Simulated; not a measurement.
# Single-point calculation of MoSi2

System: MoSi2 (3 atoms in the cell).
Method: DFT, PBE, plane waves, PAW, spin-polarised.

The structure was made by a generator, so it may or may not be a known phase. Figures and captions count atoms from 1; the log counts them from 0 in places.

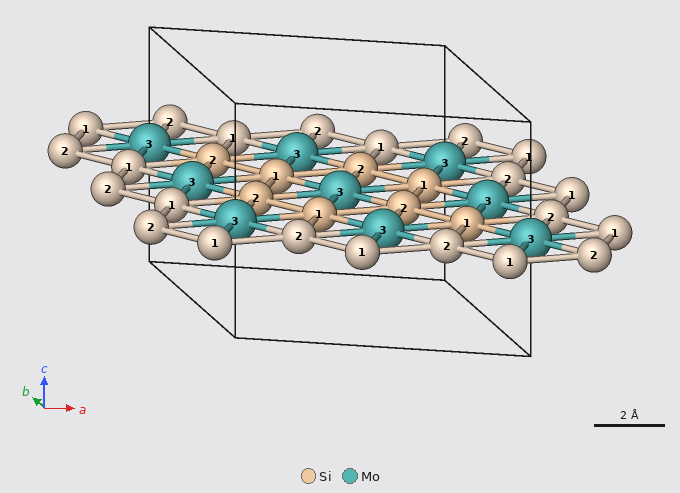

*The structure as given in the input (ball-and-stick view of the 2 × 2 repeat of the cell, with the vacuum cut short, seen slightly off an axis; neighbours outside the cell are drawn fainter; atoms are numbered from 1 in the order of the input).*

Near neighbours in the crystal (not all of them lie inside the picture): Si has 3 Mo at 2.53 Å and 3 Si at 2.53 Å; Mo has 6 Si at 2.53 Å.

## Input
```yaml
crystal:
  lattice:
    - [4.3771217232, -2.473e-07, 0.0]
    - [-2.1885606474, 3.7906987314, 0.0]
    - [0.0, 0.0, 23.8]
  atoms:
    - { symbol: Si, position: [0.6666666667, 0.3333333333, 0.2941176471] }
    - { symbol: Si, position: [0.3333333333, 0.6666666667, 0.2941176471] }
    - { symbol: Mo, position: [0.0, 0.0, 0.2941176471], spin: 1.26 }
  periodic: [true, true, false]
basis:
  ecutwfc: 420
kpoints:
  mp_grid: { grid: [12, 12, 1] }
hamiltonian:
  xc: pbe
scf:
  occupations: { method: gaussian, width: 0.1 }
output:
  forces: true
  eigenvalues: true
  stress: true
magnetization:
  spin_polarized: true
accuracy: low
```

Run on 1 thread of Arm Neoverse V2, 24 GiB of memory available, shared host.

Run as:
```bash
dft run input.yaml --threads 1 --pin off --max-ram 2048MiB --backend cpu --events-out ev --progress --plain --runs-dir out
```

## The program's output
```
Engine: dft, aarch64-unknown-linux-gnu
Pseudopotentials: kind: paw
Pseudopotential: Si, paw, valence charge 4, recommended cutoff 420 eV (normal), Si.paw
Pseudopotential: Mo, paw, valence charge 14, recommended cutoff 420 eV (normal), Mo.paw
Functional definition: PBE
  parameter kappa = 0.804
  parameter beta = 0.06672455060314922
  exchange = pbe_x(kappa = kappa, mu = beta*pi^2/3)
  correlation = pbe_c(beta = beta)
Crystal: 3 atoms, lattice volume = 394.898 Å³
Basis set: ecut = 420 eV, 7765 PW (Γ), exchange–correlation on 60×60×320 points (8 copies of the dense FFT grid, shifted against one another)
Bands: 16, of which v1, the nominal top of the filled ones, is band 11 counted from 1 (10 counted from 0)
Symmetry: 24 space group operations
Space group: P6/mmm (ITA 191), of the structure as read, at distance tolerance 7.3e-5 Å
Magnetic group: BNS 191.233 (UNI 1463), of the structure as read, at distance tolerance 7.3e-5 Å
k-points: 19 of 144
Non-local potential: Si, projectors of the file, l = 0: 2, l = 1: 2, l = 2: 2
Non-local potential: Mo, projectors of the file, l = 0: 3, l = 1: 2, l = 2: 2, l = 3: 1
PAW form: soft (Blöchl's): semilocal exchange-correlation on the pseudo side does not see the compensation charge
PAW one-centre angular grid: Si, 110 points (default); XC on 64 Gauss nodes
PAW one-centre angular grid: Mo, 590 points (default); XC on 64 Gauss nodes
Initial density: superposition of atomic densities (neutral atoms: chi_scale 0, normalization atom)
Starting moments: Σ|m| = 1.26 μB on 1 of 3 sites
Initial wavefunctions: pseudopotential atomic-orbital guess
Functional: x = pbe(κ = 0.804, μ = 0.2195149727645171), c = pbe(β = 0.06672455060314922)
SCF iter   1: F=—  HF=-6225.700274 eV  |F-HF|=—  |Δ(HF+E_count)|=         —  Δρ=1.80e-2 (↑1.80e-2 ↓1.22e-2)  dr2=5.35e0  dr2_m=1.84e-1  M=0.261 μB ∫|m|=0.389 μB  β_m=0.30  ethr=3.10e-3  ⟨swp⟩=13.1  Hψ=6027  notcnv=0
Mixer restart at iter 1: flushing history
preconditioner: auto → LDOS  [metal: Δε(μ)=0.014 eV  Ē_g=6.437 eV  σ=0.100 eV  W_gap=0.08  n_scr=30 (ndim 8)  ℏωp=7.0 eV  f_vac=0.756  D(μ)=2.04/eV (n_scr^D=6)]
spin=Collinear: LDOS preconditioning applied to the charge; magnetization (m = ρ↑ − ρ↓) channel mixes plain (no charge-response kernel on spin).
SCF iter   2: F=—  HF=-6224.646333 eV  |F-HF|=—  |Δ(HF+E_count)|=    1.05e0  Δρ=1.21e-2 (↑1.21e-2 ↓8.16e-3)  dr2=2.28e0  dr2_m=1.04e-1  M=0.222 μB ∫|m|=0.324 μB  β_m=0.59  ethr=3.10e-3  ⟨swp⟩=3.8  Hψ=1550  notcnv=0  defer=10
SCF iter   3: F=—  HF=-6224.041023 eV  |F-HF|=—  |Δ(HF+E_count)|=   6.05e-1  Δρ=6.12e-3 (↑6.12e-3 ↓2.47e-3)  dr2=1.07e-1  dr2_m=4.56e-2  M=0.637 μB ∫|m|=0.699 μB  β_m=0.66  ethr=3.10e-3  ⟨swp⟩=4.2  Hψ=1766  notcnv=0  defer=11
SCF iter   4: F=—  HF=-6224.305209 eV  |F-HF|=—  |Δ(HF+E_count)|=         —  Δρ=1.06e-2 (↑1.06e-2 ↓7.61e-3)  dr2=1.11e-1  dr2_m=2.70e-1  M=1.531 μB ∫|m|=1.637 μB  β_m=1.00  ethr=4.85e-4  ⟨swp⟩=3.7  Hψ=1539  notcnv=0  defer=1  κ⁻¹=9.4e-4(r=2)
SCF iter   5: F=—  HF=-6224.260422 eV  |F-HF|=—  |Δ(HF+E_count)|=   4.48e-2  Δρ=6.98e-3 (↑6.98e-3 ↓4.44e-3)  dr2=1.07e-1  dr2_m=9.96e-2  M=1.586 μB ∫|m|=1.730 μB  β_m=0.66  ethr=2.27e-4  ⟨swp⟩=3.1  Hψ=1337  notcnv=0
SCF iter   6: F=—  HF=-6224.272657 eV  |F-HF|=—  |Δ(HF+E_count)|=   1.22e-2  Δρ=5.24e-3 (↑5.24e-3 ↓3.09e-3)  dr2=5.21e-2  dr2_m=5.25e-2  M=1.636 μB ∫|m|=1.806 μB  β_m=0.25  ethr=2.27e-4  ⟨swp⟩=2.6  Hψ=1213  notcnv=0  defer=1
SCF iter   7: F=—  HF=-6224.264100 eV  |F-HF|=—  |Δ(HF+E_count)|=   8.56e-3  Δρ=4.17e-3 (↑4.17e-3 ↓2.19e-3)  dr2=3.98e-2  dr2_m=2.51e-2  M=1.666 μB ∫|m|=1.855 μB  β_m=0.91  ethr=2.27e-4  ⟨swp⟩=2.3  Hψ=865  notcnv=0  defer=2
SCF iter   8: F=—  HF=-6224.290159 eV  |F-HF|=—  |Δ(HF+E_count)|=   2.61e-2  Δρ=5.49e-4 (↑4.82e-4 ↓5.49e-4)  dr2=3.01e-3  dr2_m=2.71e-4  M=1.711 μB ∫|m|=1.954 μB  β_m=0.92  ethr=1.81e-4  ⟨swp⟩=3.4  Hψ=1397  notcnv=0  defer=5
SCF iter   9: F=—  HF=-6224.291793 eV  |F-HF|=—  |Δ(HF+E_count)|=   1.63e-3  Δρ=1.84e-4 (↑1.84e-4 ↓9.65e-5)  dr2=7.91e-5  dr2_m=5.36e-5  M=1.721 μB ∫|m|=1.979 μB  β_m=0.95  ethr=1.37e-5  ⟨swp⟩=3.3  Hψ=1473  notcnv=0  defer=12
SCF iter  10: F=—  HF=-6224.291859 eV  |F-HF|=—  |Δ(HF+E_count)|=   6.63e-5  Δρ=3.77e-5 (↑3.77e-5 ↓2.19e-5)  dr2=3.21e-6  dr2_m=2.92e-6  M=1.720 μB ∫|m|=1.977 μB  β_m=0.97  ethr=3.60e-7  ⟨swp⟩=3.3  Hψ=1292  notcnv=0  defer=12
SCF iter  11: F=—  HF=-6224.291862 eV  |F-HF|=—  |Δ(HF+E_count)|=   3.10e-6  Δρ=6.96e-6 (↑5.47e-6 ↓6.96e-6)  dr2=2.96e-7  dr2_m=7.84e-8  M=1.720 μB ∫|m|=1.979 μB  β_m=0.97  ethr=1.46e-8  ⟨swp⟩=3.5  Hψ=1413  notcnv=0  defer=12
SCF iter  12: F=—  HF=-6224.291863 eV  |F-HF|=—  |Δ(HF+E_count)|=   5.42e-7  Δρ=2.45e-6 (↑2.45e-6 ↓8.98e-7)  dr2=2.66e-8  dr2_m=6.08e-9  M=1.720 μB ∫|m|=1.979 μB  β_m=0.95  ethr=1.34e-9  ⟨swp⟩=3.2  Hψ=1292  notcnv=0  defer=12
SCF iter  13: F=-6224.291863 eV  HF=-6224.291863 eV  |F-HF|=5.12e-9  |Δ(HF+E_count)|=   1.85e-8  Δρ=2.38e-7 (↑2.28e-7 ↓2.38e-7)  dr2=3.36e-10  dr2_m=1.38e-10  M=1.720 μB ∫|m|=1.979 μB  ethr=1.21e-10  ⟨swp⟩=10.7  Hψ=4250  notcnv=0
SCF 1 converged in 13 iterations: F = -6224.291863 eV  dr2 = 3.36e-10
  greatest PAW one-centre occupation: 0.999 electrons in one spin orbital (limit 2), on the Mo atom at site 2 (counted from 0), in its partial waves of l = 0
```

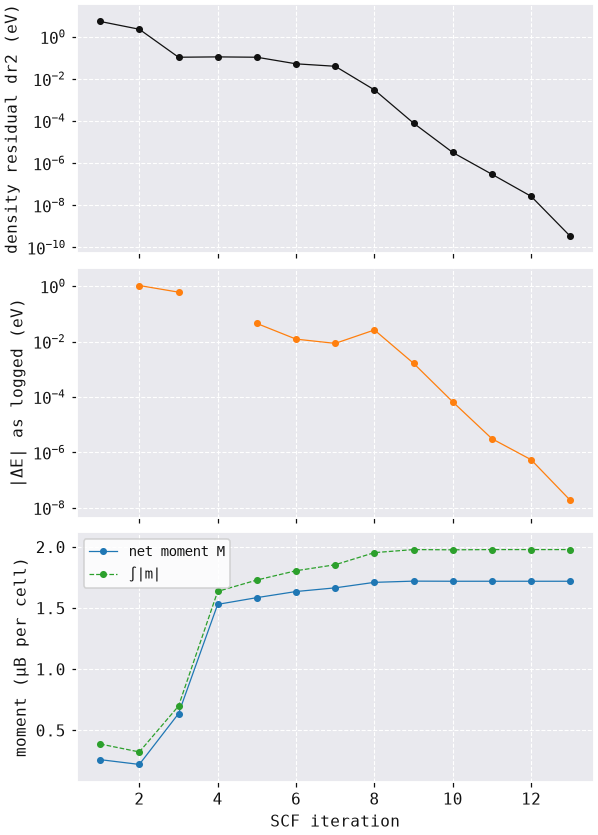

*Convergence of the self-consistent field: density residual dr2, size of the energy change and magnetic moment against the SCF iteration.*

The residual falls almost steadily, with no more than small rises. The net moment goes from 0.3 to 1.7 μB per cell.

```
SCF converged after 13 iterations
Magnetization: 1.7203 μB (11.8602 up, 10.1398 down)
Absolute magnetization: 1.9794 μB (∫|ρ↑−ρ↓|, with the PAW one-centre terms)
Spin contamination: 0.0455 ħ² per cell (⟨S²⟩ above its minimum at these occupations)
Per-site moments (μB) at R_I (Å): [(-0.03690603341344967, 1.042442117130965), (-0.036906033413449675, 1.0424421171309652), (1.1424303327881449, 1.042442117130965)]
Free energy (F): -6224.291863 eV
Harris-Foulkes:  -6224.291863 eV  (|F-HF|=5.12e-9)
Internal energy: -6224.283882 eV  (E = F + TS)
E sigma→0 (E₀):  -6224.287873 eV
Entropy (-TS):   -0.007980 eV (-2.660 meV/atom)
Fermi energy:    -4.628662 eV
--- Per-component energies (eV) ---
  E_band       = -480.129397
  E_kinetic    = 523.009565
  E_local      = -15362.984302  (includes V_loc(G=0)·N_el)
  E_nonlocal   = 196.742324
  E_hartree    = 7316.570848
  E_xc         = -292.200698
  E_vxc        = -320.120810  (∫ρ·V_xc dr)
  E_paw        = -4227.406802  (= ΣΔE_a)
  E_vpaw       = -149.918248  (= ΣTr[D̂ρ^β])
  E_aug_tail   = 0.000045  (compensation charges beyond the density's cutoff)
  E_ewald      = 5621.985138
  E_smearing   = -0.007980  (= −TS)
  E_closure    = -0.000000  (closes the sum)
  Σ components = -6224.291863   (vs F -6224.291863, Δ=0.00e0)
--- Forces (eV/Å), atoms counted from 1 ---
  atom   1  Si     0.00000000    -0.00000000     0.00000000
  atom   2  Si     0.00000000     0.00000000    -0.00000000
  atom   3  Mo     0.00000000     0.00000000     0.00000000
  max |Σ_I F_I| component: 1.11e-16 eV/Å
--- 2D stress c σ (N/m, compression-positive) ---
        0.001888      -0.000000       0.000000
       -0.000000       0.001888       0.000000
        0.000000       0.000000       0.000000
  P = ½ c Tr σ = 0.0019 N/m
--- Band table (eV; the first three rows and the last of 38) ---
  k-point 0 ↑: bands = ["-65.2715", "-39.6854", "-39.3950", "-39.3950", "-15.3736", "-9.3565", "-9.3565", "-7.2733", "-6.3432", "-5.5351", "-5.1254", "-5.1254", "-2.7939", "-2.7939", "-0.7062", "-0.4559"]
  k-point 1 ↑: bands = ["-65.2714", "-39.6854", "-39.3962", "-39.3952", "-15.2930", "-9.6343", "-9.2895", "-7.2962", "-5.9559", "-5.5224", "-5.1491", "-5.0403", "-3.3251", "-3.0609", "-0.6491", "-0.6390"]
  k-point 2 ↑: bands = ["-65.2713", "-39.6852", "-39.3994", "-39.3959", "-15.0554", "-10.2269", "-9.0912", "-7.3476", "-5.5130", "-5.2124", "-5.0473", "-4.8215", "-4.3443", "-3.6881", "-1.2435", "-0.4901"]
  k-point 18 ↓: bands = ["-64.3966", "-38.6389", "-38.6389", "-38.2867", "-12.6144", "-12.6144", "-9.6246", "-6.3369", "-6.3369", "-5.4458", "-5.4458", "-3.1619", "-1.3936", "-1.3936", "-1.1481", "-0.1687"]
```

## Results in brief

```tsv
quantity	value
outcome	converged
electrons treated	22
free energy	−6224.2919 eV
Fermi energy	−4.629 eV
gap on the k-point mesh	none (metallic)
net moment of the cell	1.72 μB
integrated absolute moment	1.98 μB
largest force (length of the vector)	under 0.001 eV/Å
wall time	24 s
peak memory	0.66 GiB
```

## Remarks

Settings chosen away from the usual ones: accuracy set to low. These settings are looser than, or depart from, a standard set-up, so the numbers are not reference values for this system. Warnings of the run: the state was not tested for a lower one. The input asks for low accuracy.
